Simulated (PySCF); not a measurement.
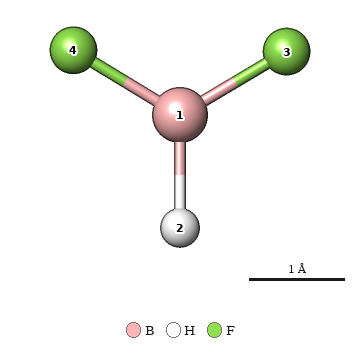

Figure 1. The input geometry (ball-and-stick view, seen on its broad side; atoms are numbered from 1 in the order of the input).

# BHF2: frequency calculation

The run: frequency calculation of BHF2. Method and program: RKS PBE0-D4/def2-TZVP, density fitting (PySCF 2.14.0).

The geometry comes from this level: PBE0-D4/def2-TZVP.

### The input
```python
import json, numpy as np
from pyscf import gto, scf, dft, mp, cc
EV, BOHR = 27.211386245988, 0.529177210903
mol = gto.M(atom="""
B -1.466863 0.384914 -1.069100
H -2.082961 -0.392142 -0.409057
F -0.838966 -0.000665 -2.156305
F -1.395527 1.651766 -0.730837
""", basis="def2-tzvp", charge=0, spin=0, max_memory=8670, verbose=0)
def mean_field(mol, dm=None):
    mf = dft.RKS(mol, xc="pbe0").density_fit()
    mf.conv_tol = 1e-9; mf.grids.level = 4
    mf.kernel(dm0=dm)
    if not mf.converged: mf = mf.newton().run(mf.mo_coeff, mf.mo_occ)
    assert mf.converged
    return mf
def d4(mol):
    from pyscf.dispersion.dftd4 import DFTD4Dispersion
    real = gto.M(atom=[(mol.atom_pure_symbol(i), mol.atom_coord(i)) for i in range(4)], unit='B', charge=mol.charge, spin=None, basis='def2-svp', verbose=0)
    r = DFTD4Dispersion(real, xc="pbe0", atm=True).get_dispersion(grad=True); return r["energy"], r["gradient"]
def energy_and_gradient(mol, dm=None):
    mf = mean_field(mol, dm); e, g = d4(mol)
    return mf, (mf.e_tot + e) * EV, (mf.nuc_grad_method().kernel()[:4] + g) * EV / BOHR
out = {}
from pyscf.hessian import thermo
mf = mean_field(mol); n = mol.natm; h = mf.Hessian().kernel(); x0 = mol.atom_coords()
for i in range(n):
    for a in range(3):
        g = []
        for s in (1, -1):
            x = x0.copy(); x[i, a] += s * 0.005; g.append(d4(mol.set_geom_(x, unit='B', inplace=False))[1])
        h[i, :, a, :] += (g[0] - g[1]) / 0.01
for i in range(n): h[i, i] -= h[i].sum(0)  # translational sum rule: the analytic Hessian lacks the grid's response
w = thermo.harmonic_analysis(mol, h, imaginary_freq=False)['freq_wavenumber']; r = w[w > 0] * 1.239842e-4; T = [298.15, 498.15, 698.15, 898.15]
print("Vibrations: " + " ".join(f"{a:.2f}" for a in w) + f" cm⁻¹, zero-point energy {r.sum() / 2:.6f} eV")
A = [r.sum() / 2 + 8.617333e-5 * t * np.log(1 - np.exp(-r / 8.617333e-5 / t)).sum() for t in T]
out.update(energy=(mf.e_tot + d4(mol)[0]) * EV, converged=True, hessian=(h.transpose(0, 2, 1, 3).reshape(3 * n, -1) * EV / BOHR**2).round(5).tolist(), temperatures=T, free_energy=A)
out['s2'] = mf.spin_square()[0]; out['nelec'] = mol.nelec
print(f"Total energy {out['energy']:.6f} eV, <S^2> {out['s2']:.4f}")
json.dump(out, open("out.json", "w"), default=float)
```

Run on 4 threads of Intel Xeon @ 2.50GHz, 180 GiB of memory available, shared host.

Launched with:
```bash
OMP_NUM_THREADS=4 python run.py
```

### The program's output
```
Vibrations: 539.32 925.37 1088.40 1187.09 1444.40 2690.22 cm⁻¹, zero-point energy 0.488175 eV
Total energy -6125.868484 eV, <S^2> 0.0000
```

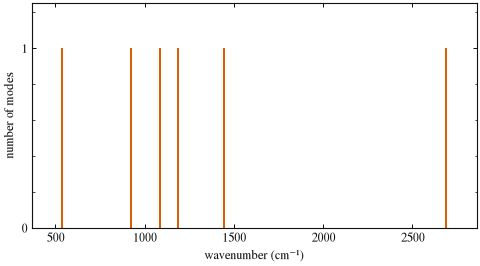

Figure 2. Harmonic vibrational wavenumbers from the force constants; neighbouring modes closer than 10 cm⁻¹ are counted in one stick. 6 modes from 539 to 2690 cm⁻¹, none imaginary.

### Key numbers

| quantity | value |
| --- | --- |
| outcome | converged |
| total energy | −6125.8685 eV |
| wall time | 58 s (CPU time 2.9 min) |
| peak memory | 1.4 GiB |
